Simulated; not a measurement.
# Run report: AlH$_{2}$SClF$_{2}$, molecular dynamics (part 1 of 5)

- system: AlH$_{2}$SClF$_{2}$
- method: RKS BHLYP/def2-SVP

It belongs to a series of runs on one base structure; here: dynamics from the highest image of the converged band. Figures and captions count atoms from 1; the log counts them from 0 in places.

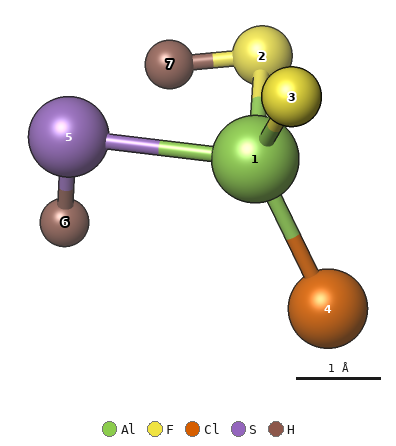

**Figure 1.** The starting structure (ball-and-stick view, seen at a tilt; atoms are numbered from 1 in the order of the input). Sticks mark near contacts.

Input file
```yaml
crystal:
  periodic: [false, false, false]
  atoms:
    - { symbol: Al, position_ang: [-0.013804, -0.368034, -0.115292] }
    - { symbol: F, position_ang: [-0.224131, -0.181814, 1.702309] }
    - { symbol: F, position_ang: [1.467959, 0.22737, -0.51196] }
    - { symbol: Cl, position_ang: [-1.728259, 0.231653, -1.133138] }
    - { symbol: S, position_ang: [0.057988, -2.576903, 0.57466] }
    - { symbol: H, position_ang: [-1.252439, -2.803164, 0.383539] }
    - { symbol: H, position_ang: [-0.152119, -1.299408, 1.697985] }
basis:
  gaussian: { orbitals: def2-SVP }
hamiltonian:
  xc: { name: BHLYP }
md:
  timestep: 0.5
  n_steps: 200
  ensemble: nve
  temperature: 300.0
  initial_velocities: maxwell_boltzmann
  seed: 11414
```

Run as:
```bash
dft run input.yaml --threads 2 --pin off --max-ram 3072MiB --backend cpu --events-out ev --progress --plain --runs-dir out
```

Output
```
Engine: dft, aarch64-unknown-linux-gnu
Functional definition: BHLYP
  parameter a = 0.5
  exchange = (1 - a)*b88_x + a*exact_x
  correlation = lyp_c
899 factors; integrals over basis functions are off by at most 3.9e-4 eV
mean field evaluation 1: about -35408.5137 eV, gradient 4.1e1 eV
mean field evaluation 2: about -35408.0733 eV, gradient 4.7e1 eV
mean field evaluation 4: about -35411.3121 eV, gradient 8.8e-1 eV
mean field evaluation 8: about -35411.3448 eV, gradient 4.2e-2 eV
mean field -35411.34481842 eV, -1301.3429194051 hartree, gradient 5.1e-5 eV, S^2 0.000000; 0 other end points of the search recorded, 0 dependent functions left out
the calculation of the forces begins
reference -35411.34497895 eV, -1301.3429253048 hartree; 33, 33 occupied and 59, 59 virtual orbitals, 899 factors
md step     0: t =     0.00 fs  T =   300.0 K  F+E_penalty+E_count = -35411.34481842 eV  E_kin = 0.193890 eV  conserved = -35411.15092842 eV  (25 SCF iters)
these checks for a lower state are left out or cut short: starts, cluster_reference, orbital_swaps, neighbouring_geometries, increment
899 factors; integrals over basis functions are off by at most 3.9e-4 eV
mean field evaluation 16: about -35411.3109 eV, gradient 6.9e-1 eV
mean field -35411.34268792 eV, -1301.3428411111 hartree, gradient 1.1e-5 eV, S^2 0.000000; 0 other end points of the search recorded, 0 dependent functions left out
the calculation of the forces begins
reference -35411.34284831 eV, -1301.3428470050 hartree; 33, 33 occupied and 59, 59 virtual orbitals, 899 factors
md step     1: t =     0.50 fs  T =   296.7 K  F+E_penalty+E_count = -35411.34268792 eV  E_kin = 0.191782 eV  conserved = -35411.15090544 eV  (25 SCF iters)
[... from here on the SCF iterations and repeated set-up lines of each step are left out, up to the last step ...]
md step     2: t =     1.00 fs  T =   287.6 K  F+E_penalty+E_count = -35411.33673055 eV  E_kin = 0.185904 eV  conserved = -35411.15082633 eV  (25 SCF iters)
md step     3: t =     1.50 fs  T =   274.6 K  F+E_penalty+E_count = -35411.32820603 eV  E_kin = 0.177497 eV  conserved = -35411.15070914 eV  (25 SCF iters)
md step     4: t =     2.00 fs  T =   260.5 K  F+E_penalty+E_count = -35411.31895314 eV  E_kin = 0.168365 eV  conserved = -35411.15058768 eV  (25 SCF iters)
md step     5: t =     2.50 fs  T =   248.1 K  F+E_penalty+E_count = -35411.31086630 eV  E_kin = 0.160366 eV  conserved = -35411.15050042 eV  (25 SCF iters)
md step     6: t =     3.00 fs  T =   239.6 K  F+E_penalty+E_count = -35411.30530640 eV  E_kin = 0.154832 eV  conserved = -35411.15047463 eV  (24 SCF iters)
md step     7: t =     3.50 fs  T =   235.4 K  F+E_penalty+E_count = -35411.30268488 eV  E_kin = 0.152171 eV  conserved = -35411.15051416 eV  (25 SCF iters)
md step     8: t =     4.00 fs  T =   234.9 K  F+E_penalty+E_count = -35411.30240483 eV  E_kin = 0.151807 eV  conserved = -35411.15059789 eV  (25 SCF iters)
md step     9: t =     4.50 fs  T =   235.9 K  F+E_penalty+E_count = -35411.30317798 eV  E_kin = 0.152487 eV  conserved = -35411.15069059 eV  (25 SCF iters)
md step    10: t =     5.00 fs  T =   236.4 K  F+E_penalty+E_count = -35411.30356053 eV  E_kin = 0.152802 eV  conserved = -35411.15075875 eV  (25 SCF iters)
md step    11: t =     5.50 fs  T =   234.7 K  F+E_penalty+E_count = -35411.30247288 eV  E_kin = 0.151691 eV  conserved = -35411.15078164 eV  (32 SCF iters)
md step    12: t =     6.00 fs  T =   230.2 K  F+E_penalty+E_count = -35411.29952407 eV  E_kin = 0.148768 eV  conserved = -35411.15075586 eV  (32 SCF iters)
md step    13: t =     6.50 fs  T =   223.4 K  F+E_penalty+E_count = -35411.29507715 eV  E_kin = 0.144385 eV  conserved = -35411.15069181 eV  (32 SCF iters)
md step    14: t =     7.00 fs  T =   215.8 K  F+E_penalty+E_count = -35411.29010249 eV  E_kin = 0.139496 eV  conserved = -35411.15060621 eV  (32 SCF iters)
md step    15: t =     7.50 fs  T =   209.5 K  F+E_penalty+E_count = -35411.28591935 eV  E_kin = 0.135402 eV  conserved = -35411.15051730 eV  (32 SCF iters)
md step    16: t =     8.00 fs  T =   206.5 K  F+E_penalty+E_count = -35411.28391385 eV  E_kin = 0.133475 eV  conserved = -35411.15043888 eV  (32 SCF iters)
md step    17: t =     8.50 fs  T =   208.8 K  F+E_penalty+E_count = -35411.28530355 eV  E_kin = 0.134922 eV  conserved = -35411.15038193 eV  (32 SCF iters)
md step    18: t =     9.00 fs  T =   217.6 K  F+E_penalty+E_count = -35411.29096596 eV  E_kin = 0.140614 eV  conserved = -35411.15035210 eV  (26 SCF iters)
md step    19: t =     9.50 fs  T =   233.6 K  F+E_penalty+E_count = -35411.30134627 eV  E_kin = 0.150995 eV  conserved = -35411.15035133 eV  (32 SCF iters)
md step    20: t =    10.00 fs  T =   256.9 K  F+E_penalty+E_count = -35411.31643371 eV  E_kin = 0.166056 eV  conserved = -35411.15037799 eV  (30 SCF iters)
md step    21: t =    10.50 fs  T =   286.8 K  F+E_penalty+E_count = -35411.33580014 eV  E_kin = 0.185372 eV  conserved = -35411.15042796 eV  (31 SCF iters)
md step    22: t =    11.00 fs  T =   322.1 K  F+E_penalty+E_count = -35411.35868762 eV  E_kin = 0.208193 eV  conserved = -35411.15049459 eV  (31 SCF iters)
md step    23: t =    11.50 fs  T =   361.4 K  F+E_penalty+E_count = -35411.38413130 eV  E_kin = 0.233559 eV  conserved = -35411.15057199 eV  (31 SCF iters)
md step    24: t =    12.00 fs  T =   402.9 K  F+E_penalty+E_count = -35411.41108228 eV  E_kin = 0.260425 eV  conserved = -35411.15065694 eV  (31 SCF iters)
md step    25: t =    12.50 fs  T =   445.2 K  F+E_penalty+E_count = -35411.43848604 eV  E_kin = 0.287734 eV  conserved = -35411.15075164 eV  (31 SCF iters)
md step    26: t =    13.00 fs  T =   486.5 K  F+E_penalty+E_count = -35411.46526676 eV  E_kin = 0.314401 eV  conserved = -35411.15086530 eV  (30 SCF iters)
md step    27: t =    13.50 fs  T =   524.8 K  F+E_penalty+E_count = -35411.49020312 eV  E_kin = 0.339195 eV  conserved = -35411.15100846 eV  (31 SCF iters)
md step    28: t =    14.00 fs  T =   558.0 K  F+E_penalty+E_count = -35411.51178155 eV  E_kin = 0.360604 eV  conserved = -35411.15117752 eV  (31 SCF iters)
md step    29: t =    14.50 fs  T =   583.2 K  F+E_penalty+E_count = -35411.52824710 eV  E_kin = 0.376912 eV  conserved = -35411.15133504 eV  (31 SCF iters)
md step    30: t =    15.00 fs  T =   598.4 K  F+E_penalty+E_count = -35411.53813710 eV  E_kin = 0.386737 eV  conserved = -35411.15140002 eV  (31 SCF iters)
md step    31: t =    15.50 fs  T =   603.6 K  F+E_penalty+E_count = -35411.54140717 eV  E_kin = 0.390130 eV  conserved = -35411.15127718 eV  (31 SCF iters)
md step    32: t =    16.00 fs  T =   603.1 K  F+E_penalty+E_count = -35411.54070964 eV  E_kin = 0.389781 eV  conserved = -35411.15092834 eV  (31 SCF iters)
md step    33: t =    16.50 fs  T =   605.5 K  F+E_penalty+E_count = -35411.54177079 eV  E_kin = 0.391314 eV  conserved = -35411.15045723 eV  (31 SCF iters)
md step    34: t =    17.00 fs  T =   621.5 K  F+E_penalty+E_count = -35411.55176147 eV  E_kin = 0.401656 eV  conserved = -35411.15010579 eV  (30 SCF iters)
md step    35: t =    17.50 fs  T =   658.6 K  F+E_penalty+E_count = -35411.57579043 eV  E_kin = 0.425675 eV  conserved = -35411.15011580 eV  (26 SCF iters)
md step    36: t =    18.00 fs  T =   716.3 K  F+E_penalty+E_count = -35411.61351330 eV  E_kin = 0.462971 eV  conserved = -35411.15054211 eV  (29 SCF iters)
md step    37: t =    18.50 fs  T =   784.8 K  F+E_penalty+E_count = -35411.65843486 eV  E_kin = 0.507237 eV  conserved = -35411.15119816 eV  (30 SCF iters)
md step    38: t =    19.00 fs  T =   849.2 K  F+E_penalty+E_count = -35411.70065089 eV  E_kin = 0.548863 eV  conserved = -35411.15178803 eV  (31 SCF iters)
md step    39: t =    19.50 fs  T =   896.0 K  F+E_penalty+E_count = -35411.73117935 eV  E_kin = 0.579084 eV  conserved = -35411.15209529 eV  (30 SCF iters)
md step    40: t =    20.00 fs  T =   917.8 K  F+E_penalty+E_count = -35411.74521431 eV  E_kin = 0.593144 eV  conserved = -35411.15207015 eV  (31 SCF iters)
md step    41: t =    20.50 fs  T =   914.7 K  F+E_penalty+E_count = -35411.74298248 eV  E_kin = 0.591188 eV  conserved = -35411.15179406 eV  (31 SCF iters)
md step    42: t =    21.00 fs  T =   893.1 K  F+E_penalty+E_count = -35411.72862218 eV  E_kin = 0.577225 eV  conserved = -35411.15139715 eV  (31 SCF iters)
md step    43: t =    21.50 fs  T =   862.2 K  F+E_penalty+E_count = -35411.70825051 eV  E_kin = 0.557254 eV  conserved = -35411.15099604 eV  (31 SCF iters)
md step    44: t =    22.00 fs  T =   831.7 K  F+E_penalty+E_count = -35411.68816608 eV  E_kin = 0.537499 eV  conserved = -35411.15066743 eV  (31 SCF iters)
md step    45: t =    22.50 fs  T =   809.5 K  F+E_penalty+E_count = -35411.67362234 eV  E_kin = 0.523175 eV  conserved = -35411.15044729 eV  (30 SCF iters)
md step    46: t =    23.00 fs  T =   801.3 K  F+E_penalty+E_count = -35411.66821198 eV  E_kin = 0.517870 eV  conserved = -35411.15034209 eV  (31 SCF iters)
md step    47: t =    23.50 fs  T =   809.8 K  F+E_penalty+E_count = -35411.67371291 eV  E_kin = 0.523371 eV  conserved = -35411.15034207 eV  (32 SCF iters)
md step    48: t =    24.00 fs  T =   835.2 K  F+E_penalty+E_count = -35411.69020558 eV  E_kin = 0.539774 eV  conserved = -35411.15043175 eV  (32 SCF iters)
md step    49: t =    24.50 fs  T =   875.3 K  F+E_penalty+E_count = -35411.71629861 eV  E_kin = 0.565701 eV  conserved = -35411.15059797 eV  (32 SCF iters)
md step    50: t =    25.00 fs  T =   926.1 K  F+E_penalty+E_count = -35411.74934114 eV  E_kin = 0.598508 eV  conserved = -35411.15083329 eV  (32 SCF iters)
md step    51: t =    25.50 fs  T =   981.6 K  F+E_penalty+E_count = -35411.78556558 eV  E_kin = 0.634431 eV  conserved = -35411.15113439 eV  (32 SCF iters)
md step    52: t =    26.00 fs  T =  1034.7 K  F+E_penalty+E_count = -35411.82020454 eV  E_kin = 0.668709 eV  conserved = -35411.15149601 eV  (26 SCF iters)
md step    53: t =    26.50 fs  T =  1076.7 K  F+E_penalty+E_count = -35411.84773184 eV  E_kin = 0.695870 eV  conserved = -35411.15186199 eV  (31 SCF iters)
md step    54: t =    27.00 fs  T =  1099.4 K  F+E_penalty+E_count = -35411.86265452 eV  E_kin = 0.710512 eV  conserved = -35411.15214233 eV  (31 SCF iters)
md step    55: t =    27.50 fs  T =  1096.7 K  F+E_penalty+E_count = -35411.86101491 eV  E_kin = 0.708823 eV  conserved = -35411.15219179 eV  (31 SCF iters)
md step    56: t =    28.00 fs  T =  1068.7 K  F+E_penalty+E_count = -35411.84256245 eV  E_kin = 0.690684 eV  conserved = -35411.15187858 eV  (31 SCF iters)
md step    57: t =    28.50 fs  T =  1023.3 K  F+E_penalty+E_count = -35411.81257796 eV  E_kin = 0.661374 eV  conserved = -35411.15120352 eV  (31 SCF iters)
md step    58: t =    29.00 fs  T =   976.7 K  F+E_penalty+E_count = -35411.78163580 eV  E_kin = 0.631241 eV  conserved = -35411.15039462 eV  (32 SCF iters)
md step    59: t =    29.50 fs  T =   947.3 K  F+E_penalty+E_count = -35411.76204900 eV  E_kin = 0.612212 eV  conserved = -35411.14983654 eV  (32 SCF iters)
md step    60: t =    30.00 fs  T =   947.3 K  F+E_penalty+E_count = -35411.76209246 eV  E_kin = 0.612240 eV  conserved = -35411.14985242 eV  (32 SCF iters)
md step    61: t =    30.50 fs  T =   976.5 K  F+E_penalty+E_count = -35411.78149535 eV  E_kin = 0.631080 eV  conserved = -35411.15041522 eV  (32 SCF iters)
md step    62: t =    31.00 fs  T =  1022.0 K  F+E_penalty+E_count = -35411.81173418 eV  E_kin = 0.660539 eV  conserved = -35411.15119511 eV  (31 SCF iters)
md step    63: t =    31.50 fs  T =  1066.1 K  F+E_penalty+E_count = -35411.84079656 eV  E_kin = 0.688991 eV  conserved = -35411.15180575 eV  (30 SCF iters)
md step    64: t =    32.00 fs  T =  1093.7 K  F+E_penalty+E_count = -35411.85891901 eV  E_kin = 0.706881 eV  conserved = -35411.15203846 eV  (31 SCF iters)
md step    65: t =    32.50 fs  T =  1098.5 K  F+E_penalty+E_count = -35411.86189272 eV  E_kin = 0.709988 eV  conserved = -35411.15190506 eV  (31 SCF iters)
md step    66: t =    33.00 fs  T =  1082.4 K  F+E_penalty+E_count = -35411.85112548 eV  E_kin = 0.699581 eV  conserved = -35411.15154488 eV  (31 SCF iters)
md step    67: t =    33.50 fs  T =  1053.0 K  F+E_penalty+E_count = -35411.83169710 eV  E_kin = 0.680583 eV  conserved = -35411.15111418 eV  (32 SCF iters)
md step    68: t =    34.00 fs  T =  1020.1 K  F+E_penalty+E_count = -35411.81001096 eV  E_kin = 0.659283 eV  conserved = -35411.15072753 eV  (33 SCF iters)
md step    69: t =    34.50 fs  T =   992.6 K  F+E_penalty+E_count = -35411.79198425 eV  E_kin = 0.641541 eV  conserved = -35411.15044308 eV  (26 SCF iters)
md step    70: t =    35.00 fs  T =   977.5 K  F+E_penalty+E_count = -35411.78204005 eV  E_kin = 0.631756 eV  conserved = -35411.15028375 eV  (25 SCF iters)
md step    71: t =    35.50 fs  T =   978.6 K  F+E_penalty+E_count = -35411.78272959 eV  E_kin = 0.632489 eV  conserved = -35411.15024056 eV  (25 SCF iters)
md step    72: t =    36.00 fs  T =   997.2 K  F+E_penalty+E_count = -35411.79478627 eV  E_kin = 0.644489 eV  conserved = -35411.15029708 eV  (25 SCF iters)
md step    73: t =    36.50 fs  T =  1031.9 K  F+E_penalty+E_count = -35411.81734791 eV  E_kin = 0.666910 eV  conserved = -35411.15043831 eV  (25 SCF iters)
md step    74: t =    37.00 fs  T =  1079.3 K  F+E_penalty+E_count = -35411.84818863 eV  E_kin = 0.697532 eV  conserved = -35411.15065655 eV  (34 SCF iters)
md step    75: t =    37.50 fs  T =  1134.0 K  F+E_penalty+E_count = -35411.88386317 eV  E_kin = 0.732912 eV  conserved = -35411.15095128 eV  (33 SCF iters)
md step    76: t =    38.00 fs  T =  1189.0 K  F+E_penalty+E_count = -35411.91977950 eV  E_kin = 0.768463 eV  conserved = -35411.15131661 eV  (33 SCF iters)
md step    77: t =    38.50 fs  T =  1235.8 K  F+E_penalty+E_count = -35411.95038827 eV  E_kin = 0.798672 eV  conserved = -35411.15171660 eV  (31 SCF iters)
md step    78: t =    39.00 fs  T =  1265.3 K  F+E_penalty+E_count = -35411.96984506 eV  E_kin = 0.817786 eV  conserved = -35411.15205866 eV  (31 SCF iters)
md step    79: t =    39.50 fs  T =  1270.8 K  F+E_penalty+E_count = -35411.97350376 eV  E_kin = 0.821315 eV  conserved = -35411.15218897 eV  (31 SCF iters)
md step    80: t =    40.00 fs  T =  1250.6 K  F+E_penalty+E_count = -35411.96021346 eV  E_kin = 0.808258 eV  conserved = -35411.15195497 eV  (31 SCF iters)
md step    81: t =    40.50 fs  T =  1211.7 K  F+E_penalty+E_count = -35411.93447491 eV  E_kin = 0.783153 eV  conserved = -35411.15132188 eV  (31 SCF iters)
md step    82: t =    41.00 fs  T =  1170.0 K  F+E_penalty+E_count = -35411.90665359 eV  E_kin = 0.756159 eV  conserved = -35411.15049424 eV  (31 SCF iters)
md step    83: t =    41.50 fs  T =  1144.6 K  F+E_penalty+E_count = -35411.88966118 eV  E_kin = 0.739777 eV  conserved = -35411.14988468 eV  (32 SCF iters)
md step    84: t =    42.00 fs  T =  1149.6 K  F+E_penalty+E_count = -35411.89280823 eV  E_kin = 0.742958 eV  conserved = -35411.14985027 eV  (25 SCF iters)
md step    85: t =    42.50 fs  T =  1185.4 K  F+E_penalty+E_count = -35411.91656965 eV  E_kin = 0.766153 eV  conserved = -35411.15041633 eV  (32 SCF iters)
md step    86: t =    43.00 fs  T =  1239.3 K  F+E_penalty+E_count = -35411.95221701 eV  E_kin = 0.800963 eV  conserved = -35411.15125393 eV  (31 SCF iters)
md step    87: t =    43.50 fs  T =  1291.5 K  F+E_penalty+E_count = -35411.98662768 eV  E_kin = 0.834687 eV  conserved = -35411.15194019 eV  (27 SCF iters)
md step    88: t =    44.00 fs  T =  1325.1 K  F+E_penalty+E_count = -35412.00860984 eV  E_kin = 0.856382 eV  conserved = -35411.15222807 eV  (31 SCF iters)
md step    89: t =    44.50 fs  T =  1331.7 K  F+E_penalty+E_count = -35412.01282194 eV  E_kin = 0.860708 eV  conserved = -35411.15211371 eV  (31 SCF iters)
md step    90: t =    45.00 fs  T =  1312.7 K  F+E_penalty+E_count = -35412.00011997 eV  E_kin = 0.848379 eV  conserved = -35411.15174053 eV  (31 SCF iters)
md step    91: t =    45.50 fs  T =  1275.4 K  F+E_penalty+E_count = -35411.97558296 eV  E_kin = 0.824306 eV  conserved = -35411.15127683 eV  (31 SCF iters)
md step    92: t =    46.00 fs  T =  1230.3 K  F+E_penalty+E_count = -35411.94598748 eV  E_kin = 0.795145 eV  conserved = -35411.15084222 eV  (32 SCF iters)
md step    93: t =    46.50 fs  T =  1187.3 K  F+E_penalty+E_count = -35411.91785406 eV  E_kin = 0.767341 eV  conserved = -35411.15051349 eV  (33 SCF iters)
md step    94: t =    47.00 fs  T =  1154.2 K  F+E_penalty+E_count = -35411.89628682 eV  E_kin = 0.745980 eV  conserved = -35411.15030711 eV  (25 SCF iters)
md step    95: t =    47.50 fs  T =  1136.2 K  F+E_penalty+E_count = -35411.88456142 eV  E_kin = 0.734342 eV  conserved = -35411.15021901 eV  (25 SCF iters)
md step    96: t =    48.00 fs  T =  1135.5 K  F+E_penalty+E_count = -35411.88410949 eV  E_kin = 0.733873 eV  conserved = -35411.15023619 eV  (26 SCF iters)
md step    97: t =    48.50 fs  T =  1151.7 K  F+E_penalty+E_count = -35411.89467849 eV  E_kin = 0.744330 eV  conserved = -35411.15034830 eV  (25 SCF iters)
md step    98: t =    49.00 fs  T =  1182.0 K  F+E_penalty+E_count = -35411.91448421 eV  E_kin = 0.763932 eV  conserved = -35411.15055258 eV  (26 SCF iters)
md step    99: t =    49.50 fs  T =  1221.5 K  F+E_penalty+E_count = -35411.94027746 eV  E_kin = 0.789426 eV  conserved = -35411.15085149 eV  (33 SCF iters)
md step   100: t =    50.00 fs  T =  1262.8 K  F+E_penalty+E_count = -35411.96737385 eV  E_kin = 0.816136 eV  conserved = -35411.15123783 eV  (33 SCF iters)
md step   101: t =    50.50 fs  T =  1296.9 K  F+E_penalty+E_count = -35411.98986948 eV  E_kin = 0.838195 eV  conserved = -35411.15167450 eV  (33 SCF iters)
md step   102: t =    51.00 fs  T =  1314.1 K  F+E_penalty+E_count = -35412.00137436 eV  E_kin = 0.849322 eV  conserved = -35411.15205283 eV  (32 SCF iters)
md step   103: t =    51.50 fs  T =  1306.6 K  F+E_penalty+E_count = -35411.99665483 eV  E_kin = 0.844437 eV  conserved = -35411.15221754 eV  (32 SCF iters)
md step   104: t =    52.00 fs  T =  1271.9 K  F+E_penalty+E_count = -35411.97402722 eV  E_kin = 0.822021 eV  conserved = -35411.15200612 eV  (32 SCF iters)
md step   105: t =    52.50 fs  T =  1216.6 K  F+E_penalty+E_count = -35411.93764726 eV  E_kin = 0.786271 eV  conserved = -35411.15137597 eV  (27 SCF iters)
md step   106: t =    53.00 fs  T =  1156.3 K  F+E_penalty+E_count = -35411.89786891 eV  E_kin = 0.747346 eV  conserved = -35411.15052244 eV  (32 SCF iters)
md step   107: t =    53.50 fs  T =  1111.3 K  F+E_penalty+E_count = -35411.86807320 eV  E_kin = 0.718219 eV  conserved = -35411.14985420 eV  (33 SCF iters)
md step   108: t =    54.00 fs  T =  1096.7 K  F+E_penalty+E_count = -35411.85852035 eV  E_kin = 0.708769 eV  conserved = -35411.14975112 eV  (25 SCF iters)
md step   109: t =    54.50 fs  T =  1114.8 K  F+E_penalty+E_count = -35411.87078740 eV  E_kin = 0.720514 eV  conserved = -35411.15027304 eV  (33 SCF iters)
md step   110: t =    55.00 fs  T =  1153.9 K  F+E_penalty+E_count = -35411.89689658 eV  E_kin = 0.745785 eV  conserved = -35411.15111204 eV  (32 SCF iters)
md step   111: t =    55.50 fs  T =  1194.4 K  F+E_penalty+E_count = -35411.92379865 eV  E_kin = 0.771959 eV  conserved = -35411.15183917 eV  (32 SCF iters)
md step   112: t =    56.00 fs  T =  1218.6 K  F+E_penalty+E_count = -35411.93976306 eV  E_kin = 0.787579 eV  conserved = -35411.15218366 eV  (32 SCF iters)
md step   113: t =    56.50 fs  T =  1216.9 K  F+E_penalty+E_count = -35411.93863152 eV  E_kin = 0.786512 eV  conserved = -35411.15211945 eV  (32 SCF iters)
md step   114: t =    57.00 fs  T =  1189.4 K  F+E_penalty+E_count = -35411.92049954 eV  E_kin = 0.768721 eV  conserved = -35411.15177894 eV  (32 SCF iters)
```

The BHLYP/def2-SVP dynamics run behind this (7 atoms in its input) took 7.3 min (wall time) on 2 threads of Arm Neoverse V1, with a peak memory of 0.19 GiB. The host was shared, and the program was a development build.
